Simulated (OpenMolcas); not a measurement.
# C3H7F (1-fluoropropane), step by step

We compute a single-point energy (HF/ANO-S-VDZ), then the energy (CASSCF(2,2)/ANO-S-VDZ), then the energy (CASPT2(2,2)/ANO-S-VDZ) of C3H7F (1-fluoropropane). 

Program for the calculation: OpenMolcas 26.06.

## 1. The structure to begin with

C3H7F has 11 atoms, charge 0, and is taken as a singlet. As SMILES, `CCCF`. Geometry: relaxed at PBE0-D4/def2-TZVP. This is one conformer, not always the lowest.

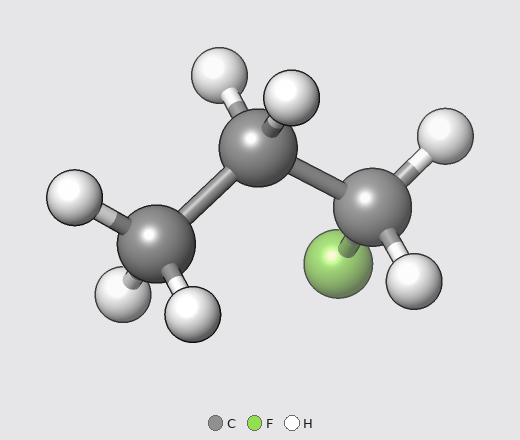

Viewed from a chosen angle; carbon grey, fluorine green, hydrogen white.

## 2. A single-point energy at HF/ANO-S-VDZ (RICD fitting) (run 1)

Input file mol.xyz:

```xyz
11

C     -0.289630     1.245420    -0.153930
C      0.471690    -0.044890    -0.403110
C      0.008430    -1.183980     0.468130
F     -1.317730    -1.489300     0.199580
H     -1.357130     1.107780    -0.334920
H      0.062640     2.044560    -0.809030
H     -0.166470     1.581680     0.879430
H      0.378320    -0.346810    -1.451230
H      1.541500     0.099250    -0.213770
H      0.073180    -0.923890     1.530510
H      0.595200    -2.089830     0.288350
```

Input file step1.inp:

```
* C3H7F Hartree-Fock
&GATEWAY
Coord=mol.xyz
Basis=ANO-S-VDZ
Group=NoSym
RICD
&SEWARD
&SCF
PrOrbitals=0
```

The run is started by

```bash
$ export MOLCAS_MEM=1860
$ pymolcas step1.inp > step1.log
```

The log of the run:

```text
--- Start Module: gateway ---
[...]
--- Stop Module: gateway /rc=_RC_ALL_IS_WELL_ ---
--- Start Module: seward ---
[...]
      Basis functions           50
--- Stop Module: seward /rc=_RC_ALL_IS_WELL_ ---
--- Start Module: scf ---
[...]
       Convergence after  11 Iterations
[...]
::    Total SCF energy                               -217.0706603258
[...]
      Total spin, S                                     0.0000000000
[...]
      Total electronic charge=   34.000000
      Total            charge=   -0.000000
[...]
      Dipole Moment (debye):
      Origin of the operator (angstrom)=   -0.3483   -0.4288    0.0421
                   X=  2.5444E+00               Y=  8.3413E-01               Z=  2.9868E-01           Total=  2.6942E+00
      Quadrupole Moment (debye*angstrom):
[...]
--- Stop Module: scf /rc=_RC_ALL_IS_WELL_ ---
[...]
```

It took 1.9 s on 1 thread of Arm Neoverse V1, shared host; peak memory 0.081 GiB.

## 3. A single-point energy at CASSCF(2,2)/ANO-S-VDZ (RICD fitting) (run 2)

mol.xyz is that of step 2.

Input file step2.inp:

```
&gateway
coord=mol.xyz
basis=ANO-S-VDZ
group=NoSym
ricd
&seward
&rasscf
fileorb=$CurrDir/step1.ScfOrb
spin=1
nactel=2 0 0
inactive=16
ras2=2
orblisting=Nothing
orbappear=Compact
```

The run is started by

```bash
$ export MOLCAS_MEM=1860
$ pymolcas step2.inp > step2.log
```

The log of the run:

```text
--- Start Module: gateway ---
[...]
--- Stop Module: gateway /rc=_RC_ALL_IS_WELL_ ---
--- Start Module: seward ---
[...]
      Basis functions           50
--- Stop Module: seward /rc=_RC_ALL_IS_WELL_ ---
--- Start Module: rasscf ---
[...]
      Number of active orbitals                  2
[...]
      Spin quantum number                      0.0
[...]
      Active orbitals                            2
[...]
      Number of CSFs                             3
[...]
      Number of root(s) required                 1
[...]
      Convergence after 14 iterations
[...]
      printout of CI-coefficients larger than  0.05 for root  1
      energy=    -217.086911
      conf/sym  11     Coeff  Weight
             1  20   0.99531 0.99065
             3  02  -0.09669 0.00935
      Natural orbitals and occupation numbers for root  1
      sym 1:   1.981303   0.018697
      ************************************************************************************************************************
      *                                                    Final results                                                     *
[...]
::    RASSCF root number  1 Total energy:   -217.08691146
[...]
      Total electronic charge=   34.000000
      Total            charge=   -0.000000
[...]
      Dipole Moment (debye):
      Origin of the operator (angstrom)=   -0.3483   -0.4288    0.0421
                   X=  2.5461E+00               Y=  8.2981E-01               Z=  2.9131E-01           Total=  2.6937E+00
      Quadrupole Moment (debye*angstrom):
[...]
--- Stop Module: rasscf /rc=_RC_ALL_IS_WELL_ ---
[...]
```

Run time: 2.3 s. Hardware: 1 thread of Arm Neoverse V1, shared host; peak memory 0.083 GiB.

## 4. A single-point energy at CASPT2(2,2)/ANO-S-VDZ (RICD fitting, ipea shift 0.25 Eh, pt2 variant SS) (run 3)

mol.xyz is that of step 3.

Input file step3.inp:

```
>>> EXPORT MOLCAS_PRINT=2

&gateway
  coord = mol.xyz
  basis = ANO-S-VDZ
  group = NoSym
  ricd

&seward

&rasscf
  fileorb = $CurrDir/step2.RasOrb
  spin = 1
  nactel = 2 0 0
  inactive = 16
  ras2 = 2
  orblisting = Nothing
  orbappear = Compact

&caspt2
  imaginary = 0.2
```

The run is started by

```bash
$ export MOLCAS_MEM=1860
$ pymolcas step3.inp > step3.log
```

The log of the run:

```text
--- Start Module: gateway ---
[...]
--- Stop Module: gateway /rc=_RC_ALL_IS_WELL_ ---
[...]
      Basis functions           50
[...]
--- Start Module: rasscf ---
[...]
      Number of active orbitals                  2
[...]
      Spin quantum number                      0.0
[...]
      Active orbitals                            2
[...]
      Number of CSFs                             3
[...]
      Number of root(s) required                 1
[...]
      Convergence after  4 iterations
[...]
      printout of CI-coefficients larger than  0.05 for root  1
      energy=    -217.086911
      conf/sym  11     Coeff  Weight
             1  20   0.99531 0.99065
             3  02  -0.09669 0.00935
      Natural orbitals and occupation numbers for root  1
      sym 1:   1.981303   0.018697
      ************************************************************************************************************************
      *                                                    Final results                                                     *
[...]
::    RASSCF root number  1 Total energy:   -217.08691146
[...]
      Total electronic charge=   34.000000
      Total            charge=   -0.000000
[...]
      Dipole Moment (debye):
      Origin of the operator (angstrom)=   -0.3483   -0.4288    0.0421
                   X=  2.5461E+00               Y=  8.2981E-01               Z=  2.9131E-01           Total=  2.6937E+00
      Quadrupole Moment (debye*angstrom):
[...]
--- Stop Module: rasscf /rc=_RC_ALL_IS_WELL_ ---
--- Start Module: caspt2 ---
[...]
      E2 (Variational):          -0.3515801043
      Total energy:            -217.4384915639
[...]
      Reference weight:           0.88991
[...]
::    CASPT2 Root  1     Total energy:   -217.43849156
[...]
--- Stop Module: caspt2 /rc=_RC_ALL_IS_WELL_ ---
[...]
```

It took 2.2 s on 1 thread of Arm Neoverse V1, shared host; peak memory 0.083 GiB.

## 5. What came out

```
                                                    quantity          value
                           run 1, HF/ANO-S-VDZ: total energy  -217.07066 Eh
                          run 1, HF/ANO-S-VDZ: dipole moment         2.69 D
                            run 1, HF/ANO-S-VDZ: HOMO energy      -13.41 eV
                            run 1, HF/ANO-S-VDZ: LUMO energy        3.27 eV
                          run 1, HF/ANO-S-VDZ: HOMO–LUMO gap       16.67 eV
                  run 2, CASSCF(2,2)/ANO-S-VDZ: total energy  -217.08691 Eh
run 2, CASSCF(2,2)/ANO-S-VDZ: dipole moment (CASSCF density)         2.69 D
                  run 3, CASPT2(2,2)/ANO-S-VDZ: total energy  -217.43849 Eh
run 3, CASPT2(2,2)/ANO-S-VDZ: dipole moment (CASSCF density)         2.69 D
```

**Reading.** Mulliken charges (run 2, CASSCF(2,2)/ANO-S-VDZ) run from -0.42 on C1 to +0.17 on H11. Mulliken charges (run 3, CASPT2(2,2)/ANO-S-VDZ) of the CASSCF density run from -0.42 on C1 to +0.17 on H11; they depend strongly on the basis.
